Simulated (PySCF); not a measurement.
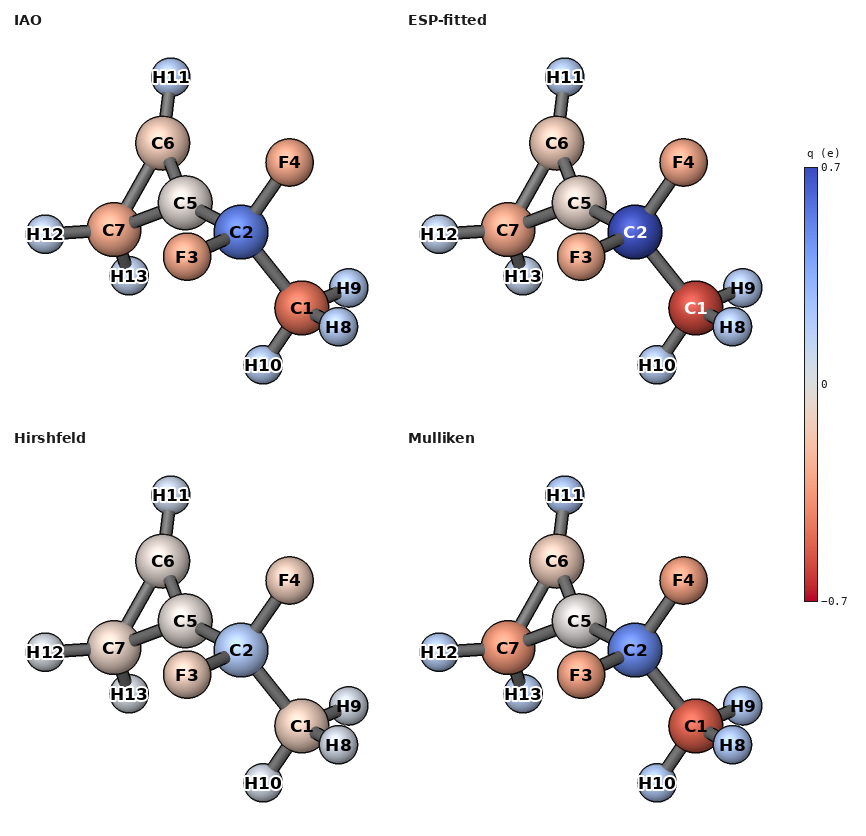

Atomic charges of one calculation by 4 schemes, on one colour scale. Computed geometry: PBE0-D3(BJ)/def2-SVP optimisation. No frequency run is at hand to confirm it as a minimum. Method: PBE0/6-31G (PySCF 2.14.0).

Question: On which atom do the schemes disagree most?

Answer: On C2 (from 0.20 to 0.68 e).

List the charges (e), one line for each set of equivalent atoms.

| atom | IAO | ESP-fitted | Hirshfeld | Mulliken |
| --- | --- | --- | --- | --- |
| C1 | −0.46 | −0.58 | −0.11 | −0.52 |
| C2 | 0.52 | 0.68 | 0.20 | 0.49 |
| F3 | −0.29 | −0.27 | −0.12 | −0.31 |
| F4 | −0.28 | −0.29 | −0.12 | −0.31 |
| C5 | −0.03 | −0.06 | −0.03 | −0.01 |
| C6 | −0.13 | −0.13 | −0.04 | −0.12 |
| C7 | −0.28 | −0.29 | −0.08 | −0.35 |
| H8 | 0.17 | 0.18 | 0.05 | 0.21 |
| H9 | 0.17 | 0.17 | 0.05 | 0.19 |
| H10 | 0.17 | 0.17 | 0.05 | 0.19 |
| H11 | 0.18 | 0.17 | 0.08 | 0.20 |
| H12 | 0.13 | 0.12 | 0.03 | 0.17 |
| H13 | 0.13 | 0.11 | 0.03 | 0.16 |

Time and hardware: the PBE0/6-31G NMR shielding run behind this (13 atoms in its input) took 6.7 s of wall time on one thread of Arm Neoverse V2, with a peak memory of 0.49 GiB. The host was shared with other jobs.
